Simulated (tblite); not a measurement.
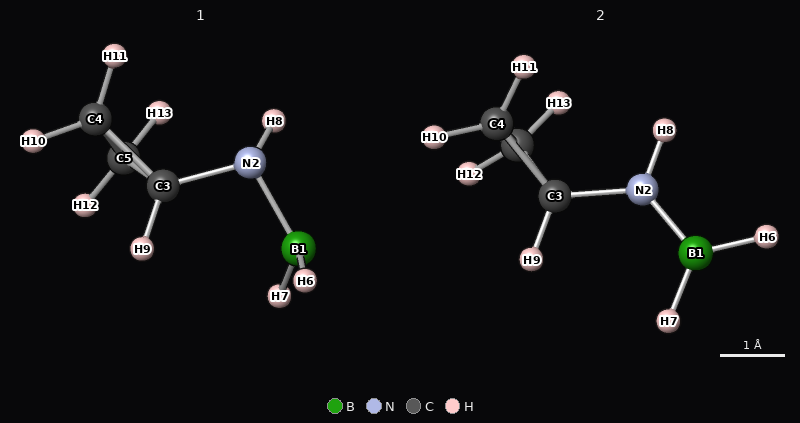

Two geometries of C3H8BN, drawn at one scale. One is the start of a relaxation, the other its converged end. A ball-and-stick model, seen from a free direction.

Theory: tblite 0.8.0, GFN2-xTB geometry optimisation, gas phase. 

Which of the two is the end point?

Structure 2 is the relaxed one. The largest moves after the best rigid fit, 1.35 Å, are those of H6 and H7. By element the largest moves are H 1.35 Å, N 0.52 Å, C 0.36 Å, B 0.27 Å. Among the contacts that change: B1–N2 1.559 → 1.378 Å, C3–H9 1.118 → 1.082 Å, C4–H10 1.114 → 1.079 Å, N2–C3 1.453 → 1.423 Å. Bond angles that change, for instance: B1–N2–C3 103.6° → 127.4°, B1–N2–H8 110.2° → 120.8°, H6–B1–H7 114.2° → 122.3°. After 92 geometry steps the energy has fallen by 189.5 kJ/mol. Cost: 0.26 s on 1 thread of Arm Neoverse V2 (shared host).
